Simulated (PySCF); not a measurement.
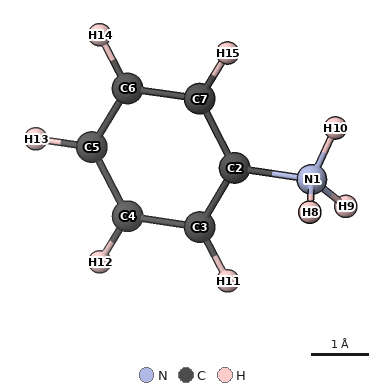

This is the input geometry for a relaxation of C$_{6}$H$_{8}$N (charge +1). Style: ball-and-stick. Shown at a tilt.

The start comes from GFN2-xTB.

Computed with PBE0-D3(BJ)/def2-SVP geometry optimisation, gas phase in PySCF.

```xyz
15

N     2.1684   -0.2557   -0.0982
C     0.6922   -0.0802   -0.0360
C    -0.1182   -1.2021   -0.0302
C    -1.4921   -1.0341    0.0331
C    -2.0343    0.2404    0.0895
C    -1.2087    1.3529    0.0851
C     0.1676    1.1977    0.0216
H     2.5363   -0.5744    0.8097
H     2.4179   -0.9579   -0.8081
H     2.6158    0.6400   -0.3365
H     0.3072   -2.1929   -0.0744
H    -2.1342   -1.9001    0.0382
H    -3.1041    0.3665    0.1365
H    -1.6303    2.3439    0.1302
H     0.8120    2.0640    0.0176
```

**What does the optimiser find from here?**

After 4 geometry steps the energy has fallen by 3.70 kJ/mol. Largest force component: 0.65 eV/Å at the start, 0.016 eV/Å at the end. The atom that moves furthest after the best rigid fit is H9 (0.21 Å). Largest moves by element: H 0.21 Å, C 0.03 Å, N 0.01 Å. Among the contacts that change: C3–H11 1.079 → 1.093 Å, N1–C2 1.488 → 1.477 Å, C4–C5 1.386 → 1.395 Å, C3–C4 1.386 → 1.392 Å.

Final geometry:

```xyz
15

N     2.1539   -0.2555   -0.0969
C     0.6892   -0.0800   -0.0328
C    -0.1124   -1.2156    0.0003
C    -1.4926   -1.0428    0.0623
C    -2.0383    0.2412    0.0893
C    -1.2106    1.3618    0.0552
C     0.1738    1.2089   -0.0069
H     2.5179   -0.7591    0.7247
H     2.4420   -0.7850   -0.9321
H     2.6346    0.6524   -0.1331
H     0.3175   -2.2207   -0.0215
H    -2.1434   -1.9188    0.0889
H    -3.1216    0.3686    0.1377
H    -1.6395    2.3653    0.0768
H     0.8250    2.0873   -0.0338
```

The end point in the same view:

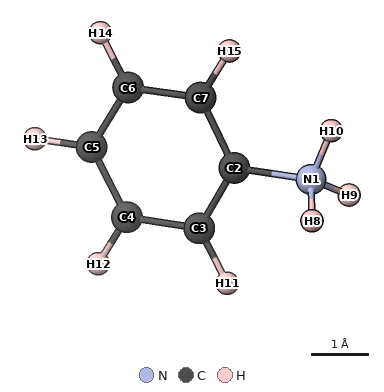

The PBE0-D3(BJ)/def2-SVP geometry optimisation behind this (15 atoms in its input) needed 32 s of wall time on one thread (processor not recorded).
